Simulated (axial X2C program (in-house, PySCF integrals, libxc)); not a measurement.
Relativistic diatomic calculation, with input and output: FrCl

- system: FrCl. The reference is closed-shell FrCl; the roots are vertical excitation energies. The distance is the PBE0 minimum at charge 0.
- method: EOM-EE-CCSD, two-component X2C with atomic mean-field Coulomb and Gaunt terms, Fr dyall-acv3z, Cl dyall-av3z (cores contracted) (axial X2C program (in-house, PySCF integrals, libxc))

## Input
```
{"zs": [87, 17], "q": 0, "bas": ["dyall-acv3z", "dyall-av3z"], "r0": 3.22, "eom": "ee", "thr": -2.0, "nmax": 88}
```

The line is the task of a batch: nuclear charges, charge, bases, a first guess of the distance and further settings. This report covers the levels named above. The log is that of the reference distance 2.962 Å.

Hardware: 1 thread of AMD EPYC (Zen 3), 192 GiB of memory available, shared host.

Launched within a batch (the task file carries these settings):
```bash
python <driver script> task.json out
```

## Output
```
two-component X2C + atomic mean field  HF
basis functions 252  fitting functions 1275  grid points 5086
iter        total energy     max residual
   1     -24734.917290841     7.75e-01
   2     -24734.951179385     6.14e-03
   3     -24734.951608552     2.35e-03
   4     -24734.951639159     7.66e-04
   5     -24734.951644539     7.36e-05
   6     -24734.951645369     2.72e-05
   7     -24734.951645468     9.36e-06
   8     -24734.951645482     2.23e-06
   9     -24734.951645483     6.40e-07
converged
one-electron -34210.98999278  Coulomb 9697.03856072  exact exchange -460.18278741  xc functional 0.00000000  nuclear repulsion 264.23129472  atomic mean-field constant -25.04872073
correlated 16  virtual 312  natural virtual 88  E(MP2) -0.352365648  MP2 remainder -0.054710342
iter   CCSD correlation   residual
   1     -0.318149763   8.39e-02
   2     -0.323673230   2.27e-02
   3     -0.324008109   6.14e-03
   4     -0.324015049   2.06e-03
   5     -0.324015790   8.09e-04
   6     -0.324016366   3.54e-04
   7     -0.324015978   1.31e-04
   8     -0.324016114   4.32e-05
   9     -0.324016160   1.37e-05
  10     -0.324016116   5.00e-06
  11     -0.324016118   1.67e-06
(T) -0.007716899366041939  T1 0.0073  D1 0.0145  max T2 0.053
EOM-EE-CCSD roots
2*Omega      energy/Eh   energy/eV  one-particle weight
    0       0.19309871      5.2545      0.941
    0       0.19553832      5.3209      0.939
    0       0.20045367      5.4546      0.940
    0       0.20049527      5.4558      0.940
    0       0.23934821      6.5130      0.942
    2       0.19315394      5.2560      0.941
    2       0.19720871      5.3663      0.939
    2       0.20073346      5.4622      0.940
    2       0.23942752      6.5152      0.942  not converged
    4       0.19697014      5.3598      0.939
    4       0.24155418      6.5730      0.942
    4       0.24214887      6.5892      0.942
    6       0.24420088      6.6450      0.942
```

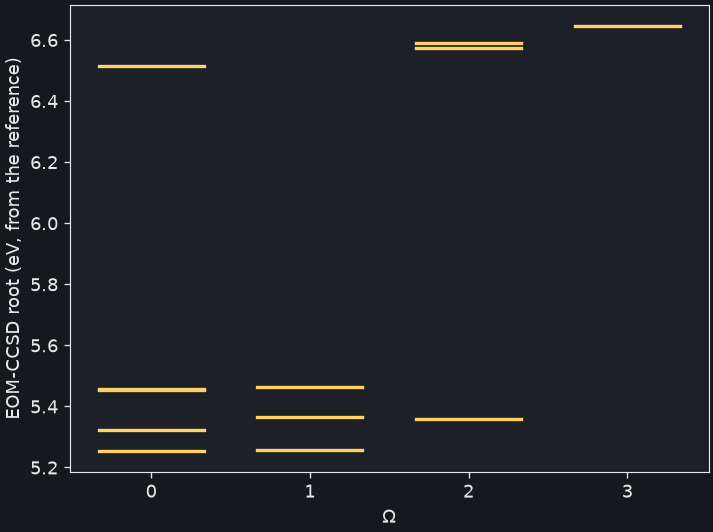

**Figure 1.** EOM-CCSD roots by Ω at 2.96 Å. The lowest has Ω = 0 and lies at 5.254 eV, with one-particle weight 0.94.

## Key numbers

```tsv
quantity	value
outcome	converged
HF energy of the reference FrCl	−24734.95165 hartree
MP2 energy of the reference FrCl	−24735.30401 hartree
CCSD energy of the reference FrCl (with the MP2 share of the virtual spinors left out of the coupled-cluster step)	−24735.33037 hartree
CCSD(T) energy of the reference FrCl	−24735.33809 hartree
T1 diagnostic (spinor form; for a closed shell √2 times the usual value)	0.007
wall time	80 s
peak memory	1 GiB
```

## Notes

To bear in mind: some roots did not converge.
